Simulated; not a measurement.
# Core levels in a random alloy: Mg7Sb (Sb on 12 % of the Mg sites, one arrangement)

Aim: core-level shifts of both metals in Mg7Sb (Sb on 12 % of the Mg sites, one arrangement), site by site. Spin–orbit coupling is left out of the bands throughout.

Calculated with an electronic-structure code; DFT, r2SCAN, plane-wave PAW, default files, scalar-relativistic.

## (1) Starting point

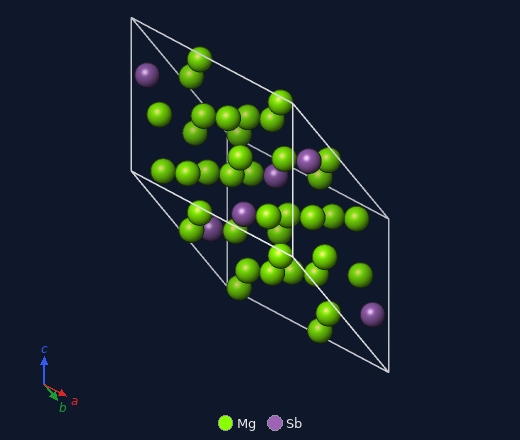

The cell as given, from a free direction (magnesium green, antimony purple). This picture shows the conventional cell, with its axes. Some periodic images of atoms are drawn too.

Coordinates:

```cif
data_structure
_symmetry_space_group_name_H-M 'C2/c'
_symmetry_Int_Tables_number 15
_cell_length_a 10.5432
_cell_length_b 11.2242
_cell_length_c 8.3537
_cell_angle_alpha 90.000
_cell_angle_beta 129.128
_cell_angle_gamma 90.000
_cell_volume 766.87
loop_
_atom_site_label
_atom_site_type_symbol
_atom_site_symmetry_multiplicity
_atom_site_Wyckoff_symbol
_atom_site_fract_x
_atom_site_fract_y
_atom_site_fract_z
_atom_site_occupancy
Mg1 Mg 8 f 0.87500 0.41667 0.50000 1
Mg2 Mg 8 f 0.87500 0.91667 0.50000 1
Mg3 Mg 8 f 0.75000 0.66667 0.25000 1
Mg4 Mg 4 e 0.00000 0.66667 0.75000 1
Sb1 Sb 4 e 0.50000 0.66667 0.75000 1
```

## (2) Relaxation

Atoms near a foreign or missing neighbour move off the ideal sites, so they are relaxed first.

File input.yaml:

```yaml
crystal:
  lattice:
    - [-4.8602307288, 2.8060555196, 5.2715982199]
    - [-4.8602307288, 2.8060555196, -5.2715982199]
    - [-3.2401538192, -5.6121110392, -5.2715982199]
  atoms:
    - { symbol: Mg, position: [0.625, 0.875, 0.75] }
    - { symbol: Mg, position: [0.125, 0.375, 0.75] }
    - { symbol: Mg, position: [0.25, 0.75, 0.5] }
    - { symbol: Mg, position: [0.75, 0.25, 0.5] }
    - { symbol: Mg, position: [0.875, 0.625, 0.25] }
    - { symbol: Mg, position: [0.375, 0.125, 0.25] }
    - { symbol: Mg, position: [0.5, 0.5, 0.0] }
    - { symbol: Sb, position: [0.0, 0.0, 0.0] }
    - { symbol: Sb, position: [0.8333333333, 0.8333333333, 0.5] }
    - { symbol: Mg, position: [0.3333333333, 0.3333333333, 0.5] }
    - { symbol: Mg, position: [0.4583333333, 0.7083333333, 0.25] }
    - { symbol: Mg, position: [0.9583333333, 0.2083333333, 0.25] }
    - { symbol: Mg, position: [0.0833333333, 0.5833333333, 0.0] }
    - { symbol: Mg, position: [0.5833333333, 0.0833333333, 0.0] }
    - { symbol: Mg, position: [0.7083333333, 0.4583333333, 0.75] }
    - { symbol: Mg, position: [0.2083333333, 0.9583333333, 0.75] }
kpoints:
  mp_grid: { grid: [4, 4, 4] }
scf:
  occupations: { method: fermi_dirac, width: 0.08 }
  n_extra_bands: 16
hamiltonian:
  xc: r2scan
  pseudopotentials: { kind: paw }
output:
  forces: true
relax:
  f_tol: 0.04
  max_steps: 35
```

Run with:

```
dft run input.yaml --threads 4 --pin off --max-ram 14336MiB --backend cpu --events-out ev --progress --plain --runs-dir out
```

Numbers of over 12 decimals in the logs are rounded to 6 here.

What it wrote:

```text
scf.n_extra_bands = 16 over 85 filled bands (N_el = 170.0): the run solves 101 bands
Engine: dft, x86_64-unknown-linux-gnu
Pseudopotentials: kind: paw
Pseudopotential: Mg, paw, valence charge 10, recommended cutoff 500 eV (meta_gga), Mg.paw
Pseudopotential: Sb, paw, valence charge 15, recommended cutoff 500 eV (meta_gga), Sb.paw
Functional definition: r2SCAN
  parameter k0 = 0.174
  parameter k1 = 0.065
  parameter a1 = 4.9479
  exchange = r2scan_x(k0 = k0, k1 = k1, a1 = a1)
  correlation = r2scan_c
Crystal: 16 atoms, lattice volume = 383.437 Å³
Basis set: ecut = 500 eV, 9757 PW (Γ), exchange–correlation on 240×240×256 points (64 copies of the dense FFT grid, shifted against one another)
Bands: 101, of which v1, the nominal top of the filled ones, is band 85 counted from 1 (84 counted from 0)
Symmetry: 4 space group operations
Space group: C2/c (ITA 15), of the structure as read, at distance tolerance 7.3e-5 Å
k-points: 24 of 64
Non-local potential: Mg, projectors of the file, l = 0: 3, l = 1: 2, l = 2: 1
Non-local potential: Sb, projectors of the file, l = 0: 2, l = 1: 2, l = 2: 2, l = 3: 2
PAW form: soft (Blöchl's): semilocal exchange-correlation on the pseudo side does not see the compensation charge
PAW frozen core: Mg, regenerated for the run's functional (the file was generated under x = pbe(κ = 0.804, μ = 0.219515), c = pbe(β = 0.066725))
PAW frozen core: Sb, regenerated for the run's functional (the file was generated under x = pbe(κ = 0.804, μ = 0.219515), c = pbe(β = 0.066725))
PAW one-centre angular grid: Mg, 302 points (default); XC on 224 Gauss nodes
PAW one-centre angular grid: Sb, 590 points (default); XC on 160 Gauss nodes
Initial density: superposition of atomic densities (neutral atoms: chi_scale 0, normalization atom), corrected by the library's trained network
Initial wavefunctions: pseudopotential atomic-orbital guess
Functional: x = r2scan, c = r2scan; τ floored in thin density (d = 2e-4 eV/Å³)
SCF iter   1: F=—  HF=-39968.561218 eV  |F-HF|=—  |Δ(HF+E_count)|=         —  Δρ=7.15e-3  dr2=1.02e-1  dr2_τ=4.68e-3  ethr=1.77e-3  ⟨swp⟩=9.2  Hψ=10229  notcnv=0  defer=25
preconditioner: auto → Kerker (q_TF=auto, 2.382 Å⁻¹)  [metal: Δε(μ)=0.030 eV  Ē_g=5.889 eV  σ=0.080 eV  W_gap=0.09  n_scr=86 (ndim 8)  ℏωp=11.7 eV  f_vac=0.000  D(μ)=7.53/eV (n_scr^D=42)]
SCF iter   2: F=—  HF=-39968.630363 eV  |F-HF|=—  |Δ(HF+E_count)|=   6.91e-2  Δρ=3.34e-3  dr2=4.10e-2  dr2_τ=4.98e-4  ethr=5.99e-5  ⟨swp⟩=2.0  Hψ=5178  notcnv=0  defer=54
SCF iter   3: F=—  HF=-39968.632221 eV  |F-HF|=—  |Δ(HF+E_count)|=   1.86e-3  Δρ=1.09e-3  dr2=9.84e-3  dr2_τ=8.40e-5  ethr=2.41e-5  ⟨swp⟩=3.0  Hψ=4561  notcnv=0  defer=54
SCF iter   4: F=—  HF=-39968.631435 eV  |F-HF|=—  |Δ(HF+E_count)|=   7.86e-4  Δρ=2.08e-4  dr2=3.67e-4  dr2_τ=5.22e-6  ethr=5.79e-6  ⟨swp⟩=2.0  Hψ=2835  notcnv=0  defer=54
iter 5 did not close the SCF: its close was put off for the readings that it lacked (scf_convergence_deferred on its scf_iter line)
SCF iter   5: F=-39968.631420 eV  HF=-39968.631424 eV  |F-HF|=4.38e-6  |Δ(HF+E_count)|=   1.07e-5  Δρ=4.42e-5  dr2=1.77e-5  dr2_τ=1.50e-7  ethr=2.16e-7  ⟨swp⟩=2.0  Hψ=2922  notcnv=0  defer=54
SCF iter   6: F=-39968.631426 eV  HF=-39968.631428 eV  |F-HF|=1.82e-6  |Δ(HF+E_count)|=   3.52e-6  Δρ=1.92e-5  dr2=3.81e-6  dr2_τ=2.41e-8  ethr=1.04e-8  ⟨swp⟩=3.0  Hψ=7890  notcnv=0
SCF 1 converged in 6 iterations: F = -39968.631426 eV  dr2 = 3.81e-6
  greatest PAW one-centre occupation: 1.000 electrons in one spin orbital (limit 2), on the Mg atom at site 9 (counted from 0), in its partial waves of l = 0
relax step   1: F+E_penalty+E_count = -39968.63142580 eV  Δ(F+E_penalty+E_count) = +0.000e0 eV  max|allowed force component| = 1.155e-1 eV/Å  Δτ_max = 0.0000 Å  (6 SCF iters, dr2 threshold 4.00e-5 eV, accepted)
Initial density: handed on by an earlier stage of this run
Initial wavefunctions: those handed on with the density
iter 1 solved again at ethr=1.18e-5 eV; its pass at ethr=3.10e-3 eV (dr2=2.01e-2 eV) is discarded
SCF iter   1: F=—  HF=-39968.494843 eV  |F-HF|=—  |Δ(HF+E_count)|=         —  Δρ=1.77e-3  dr2=2.06e-2  dr2_τ=1.31e-1  ethr=1.18e-5  ⟨swp⟩=2.0  Hψ=8198  notcnv=0  defer=54
preconditioner: auto → Kerker (q_TF=auto, 2.382 Å⁻¹)  [metal: Δε(μ)=0.019 eV  Ē_g=5.869 eV  σ=0.080 eV  W_gap=0.06  n_scr=86 (ndim 8)  ℏωp=11.7 eV  f_vac=0.000  D(μ)=7.34/eV (n_scr^D=42)]
SCF iter   2: F=—  HF=-39968.669383 eV  |F-HF|=—  |Δ(HF+E_count)|=   1.75e-1  Δρ=1.29e-3  dr2=8.82e-3  dr2_τ=7.24e-5  ethr=1.18e-5  ⟨swp⟩=2.0  Hψ=4740  notcnv=0  defer=54
SCF iter   3: F=—  HF=-39968.668540 eV  |F-HF|=—  |Δ(HF+E_count)|=   8.43e-4  Δρ=3.65e-4  dr2=5.46e-4  dr2_τ=5.08e-5  ethr=5.19e-6  ⟨swp⟩=2.0  Hψ=3080  notcnv=0  defer=54
SCF iter   4: F=—  HF=-39968.668468 eV  |F-HF|=—  |Δ(HF+E_count)|=   7.13e-5  Δρ=1.63e-4  dr2=1.81e-4  dr2_τ=1.48e-6  ethr=3.21e-7  ⟨swp⟩=2.0  Hψ=2786  notcnv=0  defer=54
SCF iter   5: F=—  HF=-39968.668460 eV  |F-HF|=—  |Δ(HF+E_count)|=   8.57e-6  Δρ=6.22e-5  dr2=2.18e-5  dr2_τ=5.46e-7  ethr=1.06e-7  ⟨swp⟩=2.0  Hψ=2717  notcnv=0  defer=54
SCF iter   6: F=—  HF=-39968.668363 eV  |F-HF|=—  |Δ(HF+E_count)|=   9.63e-5  Δρ=1.44e-5  dr2=1.07e-6  dr2_τ=1.28e-8  ethr=1.28e-8  ⟨swp⟩=2.0  Hψ=3088  notcnv=0  defer=54
SCF iter   7: F=—  HF=-39968.668364 eV  |F-HF|=—  |Δ(HF+E_count)|=   1.95e-7  Δρ=6.46e-6  dr2=2.13e-7  dr2_τ=3.08e-9  ethr=6.32e-10  ⟨swp⟩=2.0  Hψ=3094  notcnv=0  defer=54
SCF iter   8: F=-39968.668364 eV  HF=-39968.668364 eV  |F-HF|=2.57e-9  |Δ(HF+E_count)|=   2.57e-8  Δρ=2.40e-6  dr2=2.72e-8  dr2_τ=4.02e-10  ethr=5.88e-11  ⟨swp⟩=4.0  Hψ=7188  notcnv=0
SCF 2 converged in 8 iterations: F = -39968.668364 eV  dr2 = 2.72e-8
relax step   2: F+E_penalty+E_count = -39968.66836358 eV  Δ(F+E_penalty+E_count) = -3.694e-2 eV  max|allowed force component| = 6.709e-2 eV/Å  Δτ_max = 0.0473 Å  (8 SCF iters, accepted)
SCF iter   1: F=—  HF=-39968.588511 eV  |F-HF|=—  |Δ(HF+E_count)|=         —  Δρ=1.34e-3  dr2=1.29e-2  dr2_τ=9.25e-2  ethr=5.12e-5  ⟨swp⟩=5.1  Hψ=5220  notcnv=0  defer=51
preconditioner: auto → Kerker (q_TF=auto, 2.382 Å⁻¹)  [metal: Δε(μ)=0.021 eV  Ē_g=5.871 eV  σ=0.080 eV  W_gap=0.07  n_scr=86 (ndim 8)  ℏωp=11.7 eV  f_vac=0.000  D(μ)=7.03/eV (n_scr^D=34)]
SCF iter   2: F=—  HF=-39968.676647 eV  |F-HF|=—  |Δ(HF+E_count)|=   8.81e-2  Δρ=1.11e-3  dr2=7.34e-3  dr2_τ=2.70e-5  ethr=7.57e-6  ⟨swp⟩=2.0  Hψ=3633  notcnv=0  defer=51
SCF iter   3: F=—  HF=-39968.675747 eV  |F-HF|=—  |Δ(HF+E_count)|=   9.00e-4  Δρ=2.27e-4  dr2=2.84e-4  dr2_τ=3.95e-5  ethr=4.32e-6  ⟨swp⟩=2.0  Hψ=3083  notcnv=0  defer=51
SCF iter   4: F=—  HF=-39968.675709 eV  |F-HF|=—  |Δ(HF+E_count)|=   3.75e-5  Δρ=9.88e-5  dr2=7.83e-5  dr2_τ=8.82e-7  ethr=1.67e-7  ⟨swp⟩=2.0  Hψ=3063  notcnv=0  defer=51
SCF iter   5: F=—  HF=-39968.675614 eV  |F-HF|=—  |Δ(HF+E_count)|=   9.55e-5  Δρ=5.04e-5  dr2=1.21e-5  dr2_τ=2.64e-7  ethr=4.61e-8  ⟨swp⟩=2.0  Hψ=2746  notcnv=0  defer=51
SCF iter   6: F=—  HF=-39968.675612 eV  |F-HF|=—  |Δ(HF+E_count)|=   1.39e-6  Δρ=1.17e-5  dr2=5.39e-7  dr2_τ=1.26e-8  ethr=7.09e-9  ⟨swp⟩=2.0  Hψ=3084  notcnv=0  defer=51
SCF iter   7: F=-39968.675612 eV  HF=-39968.675612 eV  |F-HF|=3.94e-8  |Δ(HF+E_count)|=   1.66e-8  Δρ=4.28e-6  dr2=9.71e-8  dr2_τ=1.20e-9  ethr=5.88e-11  ⟨swp⟩=5.0  Hψ=7679  notcnv=0
SCF 3 converged in 7 iterations: F = -39968.675612 eV  dr2 = 9.71e-8
relax step   3: F+E_penalty+E_count = -39968.67561219 eV  Δ(F+E_penalty+E_count) = -7.249e-3 eV  max|allowed force component| = 2.518e-2 eV/Å  Δτ_max = 0.0543 Å  (7 SCF iters, accepted)
SCF iter   1: F=—  HF=-39968.629980 eV  |F-HF|=—  |Δ(HF+E_count)|=         —  Δρ=1.06e-3  dr2=1.08e-2  dr2_τ=5.37e-2  ethr=4.13e-5  ⟨swp⟩=3.8  Hψ=4766  notcnv=0  defer=51
preconditioner: auto → Kerker (q_TF=auto, 2.382 Å⁻¹)  [metal: Δε(μ)=0.024 eV  Ē_g=5.870 eV  σ=0.080 eV  W_gap=0.08  n_scr=86 (ndim 8)  ℏωp=11.7 eV  f_vac=0.000  D(μ)=6.86/eV (n_scr^D=34)]
SCF iter   2: F=—  HF=-39968.679018 eV  |F-HF|=—  |Δ(HF+E_count)|=   4.90e-2  Δρ=8.81e-4  dr2=5.98e-3  dr2_τ=1.41e-5  ethr=6.34e-6  ⟨swp⟩=2.0  Hψ=3519  notcnv=0  defer=51
SCF iter   3: F=—  HF=-39968.678194 eV  |F-HF|=—  |Δ(HF+E_count)|=   8.23e-4  Δρ=1.85e-4  dr2=3.29e-4  dr2_τ=2.35e-5  ethr=3.52e-6  ⟨swp⟩=2.0  Hψ=3084  notcnv=0  defer=51
SCF iter   4: F=—  HF=-39968.678152 eV  |F-HF|=—  |Δ(HF+E_count)|=   4.20e-5  Δρ=1.04e-4  dr2=8.80e-5  dr2_τ=6.16e-7  ethr=1.94e-7  ⟨swp⟩=2.0  Hψ=3081  notcnv=0  defer=51
SCF iter   5: F=—  HF=-39968.678048 eV  |F-HF|=—  |Δ(HF+E_count)|=   1.05e-4  Δρ=4.73e-5  dr2=9.54e-6  dr2_τ=2.72e-7  ethr=5.17e-8  ⟨swp⟩=2.0  Hψ=2739  notcnv=0  defer=51
SCF iter   6: F=—  HF=-39968.678047 eV  |F-HF|=—  |Δ(HF+E_count)|=   9.57e-7  Δρ=8.90e-6  dr2=3.30e-7  dr2_τ=7.03e-9  ethr=5.61e-9  ⟨swp⟩=2.0  Hψ=3086  notcnv=0  defer=51
SCF iter   7: F=-39968.678047 eV  HF=-39968.678047 eV  |F-HF|=1.82e-8  |Δ(HF+E_count)|=   3.49e-8  Δρ=2.91e-6  dr2=4.74e-8  dr2_τ=4.68e-10  ethr=5.88e-11  ⟨swp⟩=5.0  Hψ=7629  notcnv=0
SCF 4 converged in 7 iterations: F = -39968.678047 eV  dr2 = 4.74e-8
relax step   4: F+E_penalty+E_count = -39968.67804685 eV  Δ(F+E_penalty+E_count) = -2.435e-3 eV  max|allowed force component| = 1.145e-2 eV/Å  Δτ_max = 0.0422 Å  (7 SCF iters, accepted)
iter 1 solved again at ethr=2.78e-11 eV; its pass at ethr=3.10e-3 eV (dr2=4.73e-8 eV) is discarded
SCF iter   1: F=—  HF=-39968.678047 eV  |F-HF|=—  |Δ(HF+E_count)|=         —  Δρ=2.91e-6  dr2=4.74e-8  dr2_τ=4.69e-10  ethr=2.78e-11  ⟨swp⟩=1.1  Hψ=7673  notcnv=0  defer=39
preconditioner: auto → Kerker (q_TF=auto, 2.382 Å⁻¹)  [metal: Δε(μ)=0.024 eV  Ē_g=5.871 eV  σ=0.080 eV  W_gap=0.07  n_scr=86 (ndim 8)  ℏωp=11.7 eV  f_vac=0.000  D(μ)=6.83/eV (n_scr^D=34)]
SCF iter   2: F=-39968.678047 eV  HF=-39968.678047 eV  |F-HF|=5.35e-9  |Δ(HF+E_count)|=   3.49e-9  Δρ=1.87e-6  dr2=2.11e-8  dr2_τ=9.83e-11  ethr=2.78e-11  ⟨swp⟩=4.0  Hψ=5577  notcnv=0
SCF 5 converged in 2 iterations: F = -39968.678047 eV  dr2 = 2.11e-8
SCF converged after 2 iterations
Free energy (F): -39968.678047 eV
Harris-Foulkes:  -39968.678047 eV  (|F-HF|=5.35e-9)
Internal energy: -39968.534417 eV  (E = F + TS)
E sigma→0 (E₀):  -39968.606232 eV
Entropy (-TS):   -0.143630 eV (-8.977 meV/atom)
Fermi energy:    6.433095 eV
--- Per-component energies (eV) ---
  E_band       = -5588.080207
  E_kinetic    = 1450.455309
  E_local      = -25928.759364  (includes V_loc(G=0)·N_el)
  E_nonlocal   = 2069.416174
  E_hartree    = 9570.759319
  E_xc         = -622.278172
  E_vxc        = -740.985021  (∫ρ·V_xc dr)
  E_paw        = -13355.910700  (= ΣΔE_a)
  E_vpaw       = -1629.527968  (= ΣTr[D̂ρ^β])
  E_aug_tail   = -0.000020  (compensation charges beyond the density's cutoff)
  E_vtau       = 49.799782  (kinetic-family band-sum trace: ∫τ·v_τ [+ j·A + Jᵃ·Aᵃ] dr)
  E_ewald      = -13152.862123
  E_core_change = 0.645160  (= ΣΔE_core)
  E_smearing   = -0.143630  (= −TS)
  E_closure    = -0.000000  (closes the sum)
  Σ components = -39968.678047   (vs F -39968.678047, Δ=0.00e0)
--- Forces (eV/Å), atoms counted from 1 ---
  atom   1  Mg     0.00111562     0.00293931     0.00918749
  atom   2  Mg     0.00008120     0.00269556    -0.00852068
  atom   3  Mg    -0.00665074     0.00937804     0.00310613
  atom   4  Mg    -0.01144699     0.00107069    -0.00310613
  atom   5  Mg    -0.00198771    -0.00243581    -0.00918749
  atom   6  Mg    -0.00229382    -0.00141810     0.00852068
  atom   7  Mg     0.00442149    -0.00255275    -0.00000000
  atom   8  Sb     0.00239116    -0.00138054    -0.00000000
  atom   9  Sb    -0.00239116     0.00138054     0.00000000
  atom  10  Mg    -0.00442149     0.00255275     0.00000000
  atom  11  Mg     0.00229382     0.00141810    -0.00852068
  atom  12  Mg     0.00198771     0.00243581     0.00918749
  atom  13  Mg     0.01144699    -0.00107069     0.00310613
  atom  14  Mg     0.00665074    -0.00937804    -0.00310613
  atom  15  Mg    -0.00008120    -0.00269556     0.00852068
  atom  16  Mg    -0.00111562    -0.00293931    -0.00918749
  max |Σ_I F_I| component: 3.47e-18 eV/Å
--- Relaxed structure (4 steps of the walk, 4 accepted, 0 SCFs on fresh bases) ---
  F+E_penalty+E_count = -39968.67804685 eV   max|allowed force component| = 1.145e-2 eV/Å
  atoms:
    - { symbol: Mg, position: [0.616682, 0.878777, 0.742846] }
    - { symbol: Mg, position: [0.128819, 0.370589, 0.753428] }
    - { symbol: Mg, position: [0.248579, 0.745880, 0.499286] }
    - { symbol: Mg, position: [0.745880, 0.248579, 0.500714] }
    - { symbol: Mg, position: [0.878777, 0.616682, 0.257154] }
    - { symbol: Mg, position: [0.370589, 0.128819, 0.246572] }
    - { symbol: Mg, position: [0.503005, 0.503005, 5.551115123125783e-17] }
    - { symbol: Sb, position: [-0.012808, -0.012808, -3.469446951953614e-18] }
    - { symbol: Sb, position: [0.846142, 0.846142, 0.500000] }
    - { symbol: Mg, position: [0.330328, 0.330328, 0.5] }
    - { symbol: Mg, position: [0.462744, 0.704514, 0.253428] }
    - { symbol: Mg, position: [0.954556, 0.216651, 0.242846] }
    - { symbol: Mg, position: [0.087454, 0.584754, -0.000714314] }
    - { symbol: Mg, position: [0.584754, 0.087454, 0.000714314] }
    - { symbol: Mg, position: [0.704514, 0.462744, 0.746572] }
    - { symbol: Mg, position: [0.216651, 0.954556, 0.757154] }
```

It took 4.5 min on 4 threads of Intel Xeon at 2.50GHz (Skylake/Cascade Lake), shared host; peak memory 2.5 GiB; 11 min of CPU time.

Step by step:

| step | energy less that of the first step (eV) | largest force component (eV/Å) |
| --- | --- | --- |
| 1 | 0.0000 | 0.1155 |
| 2 | -0.0369 | 0.0671 |
| 3 | -0.0442 | 0.0252 |
| 4 | -0.0466 | 0.0114 |

Forces are held to the 4 operations that the run works with; a distortion that breaks them can't arise in this run.

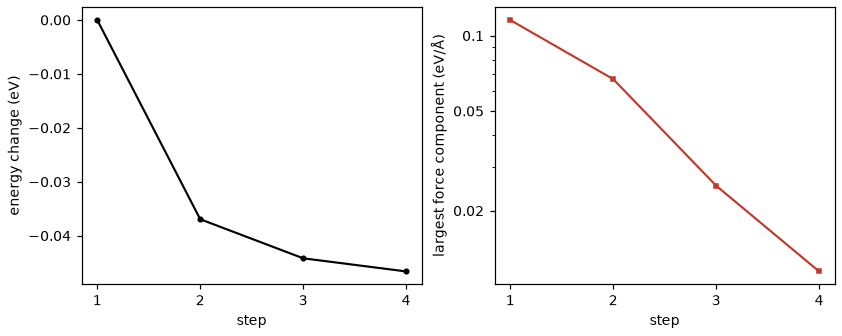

Energy and largest force along the relaxation.

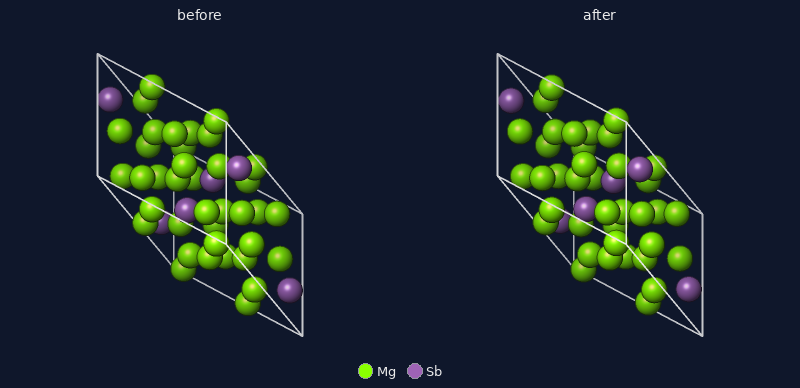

Before and after, at one scale.

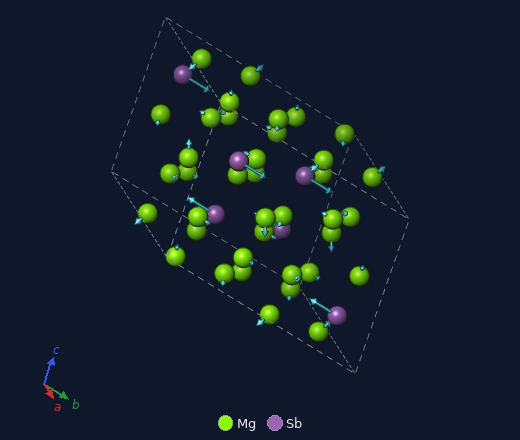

Displacements in the relaxation, exaggerated; the longest in the cell stands for 0.14 Å. Some periodic images of atoms are drawn too.

The atoms that moved most (Å):

| atom | dx | dy | dz | length |
| --- | --- | --- | --- | --- |
| Sb9 | -0.125 | 0.072 | 0.000 | 0.144 |
| Sb8 | 0.125 | -0.072 | 0.000 | 0.144 |
| Mg1 | 0.045 | 0.027 | -0.026 | 0.059 |
| Mg5 | -0.001 | -0.053 | 0.026 | 0.059 |
| Mg12 | 0.001 | 0.053 | -0.026 | 0.059 |
| Mg16 | -0.045 | -0.027 | 0.026 | 0.059 |
| Mg3 | 0.029 | -0.012 | 0.018 | 0.036 |
| Mg14 | -0.029 | 0.012 | -0.018 | 0.036 |

This step gave:

```
free energy             : -39968.6780 eV
energy at zero smearing : -39968.6062 eV
smearing term TS        : 0.1436 eV
Fermi energy            : 6.433 eV
symmetry operations     : 4
```

The relaxation ends 2.9 meV an atom lower, with a largest force component of 0.011 eV/Å.

(Part 1 of 4 ends here.)

[Logs are printed without paths, hosts, clocks, repeated set-up lines and the standing remarks that a program may print on its own settings, such as how far it seeks lower states.]

[Hosts, paths, dates, database ids (printed as entryN), source tags and the programs' standing remarks are cut or masked in the printed files.]

[Maps of the electrostatic potential energy from the program leave out the sawtooth potential of an applied field or a dipole correction, so their vacuum need not be flat; work functions include it.]
